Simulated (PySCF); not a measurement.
**Single-point calculation, with input and output: BH₅S (part 1 of 2)**

- system: BH₅S, SMILES [BH3-][SH2+]
- method: NEVPT2/4-31G, RHF, sfX2C (PySCF 2.14.0)

The geometry comes from this level: PBE0-D4/def2-TZVP. Figures and captions count atoms from 1; the log counts them from 0 in places.

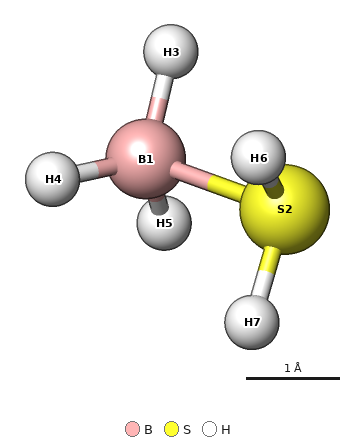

Fig. 1: The structure as given in the input (ball-and-stick view, seen at a tilt; atoms are numbered from 1 in the order of the input).

Input (job.py):
```python
import numpy
from pyscf import gto, scf, mp, mcscf, mrpt

mol = gto.M(
    atom='geometry.xyz',
    spin=0,
    basis='4-31g',
    max_memory=1860,
    verbose=4,
    cart=True,
    symmetry=True,
)

myscf = mol.RHF()
myscf = myscf.sfx2c1e()
myscf.level_shift = 1.0
myscf.diis_start_cycle = 3
myscf.damp = 0.2
myscf.kernel()

pt = mp.MP2(scf.addons.convert_to_uhf(myscf)).run()
noons, natorbs = mcscf.addons.make_natural_orbitals(pt)
print('natural occupations', numpy.round(noons[:40], 4))
cas = mcscf.CASSCF(myscf, 6, 6)
cas.fix_spin_(ss=0.0)
cas.natorb = True
cas.kernel(natorbs)
e_pt2 = mrpt.NEVPT(cas).kernel()
energy = cas.e_tot + e_pt2
print('E = %.10f Eh' % energy)
myscf.analyze()
```

File geometry.xyz:
```
7

B     -0.525600    -0.461500    -0.504300
S      0.568600     0.977600     0.290900
H     -1.623200     0.036400    -0.431500
H     -0.344400    -1.447600     0.159700
H     -0.075400    -0.482100    -1.624500
H      0.286000     0.903800     1.604900
H      1.775400     0.405500     0.458900
```

Hardware: 1 thread of Arm Neoverse V1, 24 GiB of memory available, shared host.

Launch command:
```bash
OMP_NUM_THREADS=1 python job.py
```

Output:
```
PySCF version 2.14.0

[INPUT] num. atoms = 7
[INPUT] num. electrons = 26
[INPUT] charge = 0
[INPUT] spin (= nelec alpha-beta = 2S) = 0
[INPUT] symmetry True subgroup None
[INPUT] Mole.unit = angstrom
[INPUT] Cartesian GTO integrals (6d 10f)
[INPUT] Symbol           X                Y                Z      unit          X                Y                Z       unit  Magmom
[INPUT]  1 B     -0.525600000000  -0.461500000000  -0.504300000000 AA   -0.993240051071  -0.872108606487  -0.952988884618 Bohr   0.0
[INPUT]  2 S      0.568600000000   0.977600000000   0.290900000000 AA    1.074498274428   1.847396259375   0.549721329636 Bohr   0.0
[INPUT]  3 H     -1.623200000000   0.036400000000  -0.431500000000 AA   -3.067403445394   0.068786030934  -0.815416822750 Bohr   0.0
[INPUT]  4 H     -0.344400000000  -1.447600000000   0.159700000000 AA   -0.650821677300  -2.735567537920   0.301789262093 Bohr   0.0
[INPUT]  5 H     -0.075400000000  -0.482100000000  -1.624500000000 AA   -0.142485349792  -0.911036964653  -3.069860089356 Bohr   0.0
[INPUT]  6 H      0.286000000000   0.903800000000   1.604900000000 AA    0.540461671626   1.707934471382   3.032821457314 Bohr   0.0
[INPUT]  7 H      1.775400000000   0.405500000000   0.458900000000 AA    3.355019761553   0.766283943511   0.867195318563 Bohr   0.0

nuclear repulsion = 54.7452153874435
point group symmetry = C1
symmetry origin: [0. 0. 0.]
symmetry axis x: [1. 0. 0.]
symmetry axis y: [0. 1. 0.]
symmetry axis z: [0. 0. 1.]
num. orbitals of irrep A = 32
number of shells = 22
number of NR pGTOs = 76
number of NR cGTOs = 32
basis = 4-31g
ecp = {}

******** <class 'pyscf.x2c.sfx2c1e.sfX2C1eRHF'> ********
method = sfX2C1eRHF
initial guess = minao
damping factor = 0.2
level_shift factor = 1.0
DIIS = <class 'pyscf.scf.diis.CDIIS'>
diis_start_cycle = 3
diis_space = 8
diis_damp = 0
SCF conv_tol = 1e-09
SCF conv_tol_grad = None
SCF max_cycles = 50
direct_scf = True
direct_scf_tol = 1e-13

******** <class 'pyscf.x2c.sfx2c1e.SpinFreeX2CHelper'> ********
approx = 1e
xuncontract = 1
Set gradient conv threshold to 3.16228e-05
Initial guess from minao.
init E= -425.46534370003
  HOMO = 0.172015078550888  LUMO = 0.939237107113145  gap/eV = 20.87717
cycle= 1 E= -425.428261047239  delta_E= 0.0371  |g|= 0.436  |ddm|= 1.87
  HOMO = -0.322402203405246  LUMO = 1.27043297033452  gap/eV = 43.34325
cycle= 2 E= -425.475780752185  delta_E= -0.0475  |g|= 0.263  |ddm|= 0.25
  HOMO = -0.43769068840739  LUMO = 1.11771235902704  gap/eV = 42.32467
cycle= 3 E= -425.498463576325  delta_E= -0.0227  |g|= 0.134  |ddm|= 0.216
  HOMO = -0.431333992968737  LUMO = 1.12926757645197  gap/eV = 42.46613
cycle= 4 E= -425.504914015078  delta_E= -0.00645  |g|= 0.0746  |ddm|= 0.122
  HOMO = -0.426637354639486  LUMO = 1.14009216823916  gap/eV = 42.63288
cycle= 5 E= -425.50733736798  delta_E= -0.00242  |g|= 0.0397  |ddm|= 0.0883
  HOMO = -0.429118427780339  LUMO = 1.14039275064517  gap/eV = 42.70857
cycle= 6 E= -425.508121775055  delta_E= -0.000784  |g|= 0.0221  |ddm|= 0.0569
  HOMO = -0.428484349550275  LUMO = 1.14083696455479  gap/eV = 42.70341
cycle= 7 E= -425.508397121617  delta_E= -0.000275  |g|= 0.0124  |ddm|= 0.0395
  HOMO = -0.428759842450077  LUMO = 1.14123374327503  gap/eV = 42.72170
cycle= 8 E= -425.50848725779  delta_E= -9.01e-05  |g|= 0.00704  |ddm|= 0.0239
  HOMO = -0.42881107260197  LUMO = 1.14113800110459  gap/eV = 42.72049
cycle= 9 E= -425.508516461071  delta_E= -2.92e-05  |g|= 0.00404  |ddm|= 0.014
  HOMO = -0.42879838795172  LUMO = 1.1411830273457  gap/eV = 42.72137
cycle= 10 E= -425.508526046651  delta_E= -9.59e-06  |g|= 0.00232  |ddm|= 0.00809
  HOMO = -0.428815809680769  LUMO = 1.14119130554319  gap/eV = 42.72207
cycle= 11 E= -425.508529226966  delta_E= -3.18e-06  |g|= 0.00134  |ddm|= 0.00463
  HOMO = -0.428815338292679  LUMO = 1.14118519144491  gap/eV = 42.72189
cycle= 12 E= -425.508530293108  delta_E= -1.07e-06  |g|= 0.00078  |ddm|= 0.00265
  HOMO = -0.428816948667889  LUMO = 1.1411849798385  gap/eV = 42.72193
cycle= 13 E= -425.508530657423  delta_E= -3.64e-07  |g|= 0.000457  |ddm|= 0.00153
  HOMO = -0.428818389784761  LUMO = 1.14118626949356  gap/eV = 42.72200
cycle= 14 E= -425.508530783689  delta_E= -1.26e-07  |g|= 0.000269  |ddm|= 0.000882
  HOMO = -0.428819869700364  LUMO = 1.14118663170099  gap/eV = 42.72205
cycle= 15 E= -425.508530827819  delta_E= -4.41e-08  |g|= 0.000159  |ddm|= 0.000514
  HOMO = -0.428819419148519  LUMO = 1.14118715750717  gap/eV = 42.72206
cycle= 16 E= -425.508530843358  delta_E= -1.55e-08  |g|= 9.46e-05  |ddm|= 0.0003
  HOMO = -0.428820646194141  LUMO = 1.14118693661325  gap/eV = 42.72208
cycle= 17 E= -425.508530848916  delta_E= -5.56e-09  |g|= 5.67e-05  |ddm|= 0.000177
  HOMO = -0.428820327386994  LUMO = 1.14118716312794  gap/eV = 42.72208
cycle= 18 E= -425.508530850941  delta_E= -2.02e-09  |g|= 3.42e-05  |ddm|= 0.000105
  HOMO = -0.428820251905458  LUMO = 1.14118717187323  gap/eV = 42.72208
cycle= 19 E= -425.508530851685  delta_E= -7.44e-10  |g|= 2.07e-05  |ddm|= 6.26e-05
  HOMO = -0.428819585212149  LUMO = 0.141185946643596  gap/eV = 15.51064
```

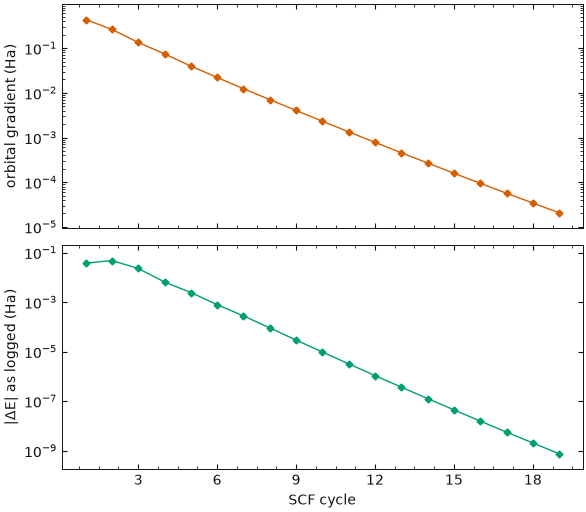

Fig. 2: Convergence of the self-consistent field: orbital gradient and size of the energy change against the SCF cycle. The residual falls at every step.

```
Extra cycle  E= -425.508530852094  delta_E= -4.09e-10  |g|= 6.31e-06  |ddm|= 7.09e-05
converged SCF energy = -425.508530852094

******** <class 'pyscf.mp.ump2.UMP2'> ********
nocc = (np.int64(13), np.int64(13)), nmo = (32, 32)
E(UMP2) = -425.649672903196  E_corr = -0.14114205110167
E(SCS-UMP2) = -425.658508042347  E_corr = -0.149977190253405
E_corr(same-spin) = -0.0223768512329995
E_corr(oppo-spin) = -0.118765199868671
natural occupations [2.0000e+00 1.9999e+00 1.9998e+00 1.9998e+00 1.9998e+00 1.9998e+00
 1.9923e+00 1.9870e+00 1.9851e+00 1.9818e+00 1.9817e+00 1.9789e+00
 1.9789e+00 1.9300e-02 1.6000e-02 1.2900e-02 1.1400e-02 1.1200e-02
 1.0600e-02 6.9000e-03 5.1000e-03 4.6000e-03 3.8000e-03 3.5000e-03
 2.9000e-03 1.9000e-03 1.2000e-03 1.2000e-03 9.0000e-04 8.0000e-04
 7.0000e-04 3.0000e-04]

******** <class 'pyscf.mcscf.mc1step.CASSCF'> ********
CAS (3e+3e, 6o), ncore = 10, nvir = 16
max_cycle_macro = 50
max_cycle_micro = 4
conv_tol = 1e-07
conv_tol_grad = None
orbital rotation max_stepsize = 0.02
orbital rotation threshold for CI restart = 0.01
augmented hessian ah_max_cycle = 30
augmented hessian ah_conv_tol = 1e-12
augmented hessian ah_linear dependence = 1e-14
augmented hessian ah_level shift = 1e-08
augmented hessian ah_start_tol = 2.5
augmented hessian ah_start_cycle = 3
augmented hessian ah_grad_trust_region = 3
kf_trust_region = 3
kf_interval = 4
ci_response_space = 4
ci_grad_trust_region = 3
with_dep4 0
natorb = True
canonicalization = True
sorting_mo_energy = False
ao2mo_level = 2
internal_rotation = False
******** <class 'pyscf.fci.addons.SpinPenaltyFCISolver'> ********
max. cycles = 50
conv_tol = 1e-08
davidson only = True
linear dependence = 1e-12
level shift = 0.001
max iter space = 12
nroots = 1
pspace_size = 400
spin = None
CASCI E = -425.531943790775  S^2 = 0.0000000
Set conv_tol_grad to 0.000316228
macro iter   1 ( 21 JK    4 micro), CASSCF E = -425.542195279069  dE = -1.02514883e-02  S^2 = 0.0000000
               |grad[o]|=0.0286  |grad[c]|=0.0287  |ddm|=0.043  |maxRot[o]|=0.234
macro iter   2 ( 21 JK    4 micro), CASSCF E = -425.548631860745  dE = -6.43658168e-03  S^2 = 0.0000000
               |grad[o]|=0.0189  |grad[c]|=0.00936  |ddm|=0.0384  |maxRot[o]|=0.299
macro iter   3 ( 21 JK    4 micro), CASSCF E = -425.552727403455  dE = -4.09554271e-03  S^2 = 0.0000000
               |grad[o]|=0.0168  |grad[c]|=0.0129  |ddm|=0.00526  |maxRot[o]|=0.196
macro iter   4 ( 21 JK    4 micro), CASSCF E = -425.554846012072  dE = -2.11860862e-03  S^2 = 0.0000000
               |grad[o]|=0.0133  |grad[c]|=0.0103  |ddm|=0.00517  |maxRot[o]|= 0.18
macro iter   5 ( 21 JK    4 micro), CASSCF E = -425.555874118894  dE = -1.02810682e-03  S^2 = 0.0000000
               |grad[o]|=0.00943  |grad[c]|=0.0236  |ddm|=0.00461  |maxRot[o]|=0.126
macro iter   6 ( 21 JK    4 micro), CASSCF E = -425.556687811643  dE = -8.13692750e-04  S^2 = 0.0000000
               |grad[o]|=0.00769  |grad[c]|=0.0106  |ddm|=0.00421  |maxRot[o]|=0.0747
macro iter   7 ( 21 JK    4 micro), CASSCF E = -425.556878223672  dE = -1.90412028e-04  S^2 = 0.0000000
               |grad[o]|=0.00558  |grad[c]|=0.00754  |ddm|=0.00242  |maxRot[o]|=0.0511
macro iter   8 ( 21 JK    4 micro), CASSCF E = -425.557006989082  dE = -1.28765410e-04  S^2 = 0.0000000
               |grad[o]|=0.00485  |grad[c]|=0.00601  |ddm|=0.00194  |maxRot[o]|=0.0374
macro iter   9 ( 21 JK    4 micro), CASSCF E = -425.557057687777  dE = -5.06986952e-05  S^2 = 0.0000000
               |grad[o]|=0.00447  |grad[c]|=0.00486  |ddm|=0.00149  |maxRot[o]|=0.0182
macro iter  10 ( 21 JK    4 micro), CASSCF E = -425.557068184060  dE = -1.04962823e-05  S^2 = 0.0000000
               |grad[o]|=0.00433  |grad[c]|=0.00436  |ddm|=0.00127  |maxRot[o]|=0.0069
macro iter  11 ( 21 JK    4 micro), CASSCF E = -425.557075828703  dE = -7.64464357e-06  S^2 = 0.0000000
               |grad[o]|=0.00429  |grad[c]|=0.00423  |ddm|=0.00119  |maxRot[o]|=0.00252
macro iter  12 ( 21 JK    4 micro), CASSCF E = -425.557076051113  dE = -2.22409483e-07  S^2 = 0.0000000
               |grad[o]|=0.00427  |grad[c]|=0.00417  |ddm|=0.00116  |maxRot[o]|=0.000942
macro iter  13 ( 21 JK    4 micro), CASSCF E = -425.557077819493  dE = -1.76838051e-06  S^2 = 0.0000000
               |grad[o]|=0.00427  |grad[c]|=0.00416  |ddm|=0.00115  |maxRot[o]|=0.000347
macro iter  14 ( 11 JK    2 micro), CASSCF E = -425.557077514825  dE =  3.04668276e-07  S^2 = 0.0000000
               |grad[o]|=0.00426  |grad[c]|=0.00226  |ddm|=9.87e-05  |maxRot[o]|=0.00011
macro iter  15 ( 21 JK    4 micro), CASSCF E = -425.557441101860  dE = -3.63587036e-04  S^2 = 0.0000000
               |grad[o]|=0.00426  |grad[c]|=0.00289  |ddm|=0.00106  |maxRot[o]|=0.048
macro iter  16 ( 11 JK    3 micro), CASSCF E = -425.557821590526  dE = -3.80488666e-04  S^2 = 0.0000000
               |grad[o]|=0.00336  |grad[c]|=0.00318  |ddm|=0.000948  |maxRot[o]|=0.0711
macro iter  17 ( 21 JK    4 micro), CASSCF E = -425.557820990251  dE =  6.00275712e-07  S^2 = 0.0000000
               |grad[o]|=0.00195  |grad[c]|=0.00268  |ddm|=0.000821  |maxRot[o]|=0.00326
macro iter  18 ( 20 JK    4 micro), CASSCF E = -425.557923118522  dE = -1.02128271e-04  S^2 = 0.0000000
               |grad[o]|=0.00207  |grad[c]|=0.00176  |ddm|=0.000399  |maxRot[o]|=0.0311
macro iter  19 ( 12 JK    3 micro), CASSCF E = -425.557996517759  dE = -7.33992375e-05  S^2 = 0.0000000
               |grad[o]|=0.00138  |grad[c]|=0.00151  |ddm|=0.000327  |maxRot[o]|=0.0442
macro iter  20 (  6 JK    2 micro), CASSCF E = -425.558001987695  dE = -5.46993618e-06  S^2 = 0.0000000
               |grad[o]|=0.000407  |grad[c]|=0.000148  |ddm|=9.12e-05  |maxRot[o]|=0.0126
macro iter  21 (  4 JK    1 micro), CASSCF E = -425.558002213345  dE = -2.25650012e-07  S^2 = 0.0000000
               |grad[o]|=9.71e-05  |grad[c]|=5.21e-05  |ddm|=2.09e-05  |maxRot[o]|=0.00307
macro iter  22 (  1 JK    1 micro), CASSCF E = -425.558002213373  dE = -2.71143108e-11  S^2 = 0.0000000
               |grad[o]|=2.15e-05  |grad[c]|=6.05e-06  |ddm|=4.68e-06  |maxRot[o]|=    0
1-step CASSCF converged in  22 macro (380 JK  76 micro) steps
CASSCF canonicalization
Natural occ [1.98985698 1.97454097 1.96784397 0.0314712  0.02624553 0.01004135]
Natural orbital (expansion on meta-Lowdin AOs) in CAS space
               #1        #2        #3        #4        #5
0  B 1s         -0.00392  -0.00047   0.00000  -0.00000  -0.00030
0  B 2s          0.06855   0.04014   0.00002  -0.00001  -0.02955
0  B 3s         -0.01199   0.00966   0.00000  -0.00001  -0.02157
0  B 2px         0.26154   0.09568  -0.01259  -0.02625  -0.00833
0  B 2py         0.30066   0.10354   0.00421   0.00874  -0.02940
```

The PySCF run behind this (7 atoms in its input) needed 7.8 s (wall time) on one thread of Arm Neoverse V1. The machine was shared with other jobs, which can slow a run.
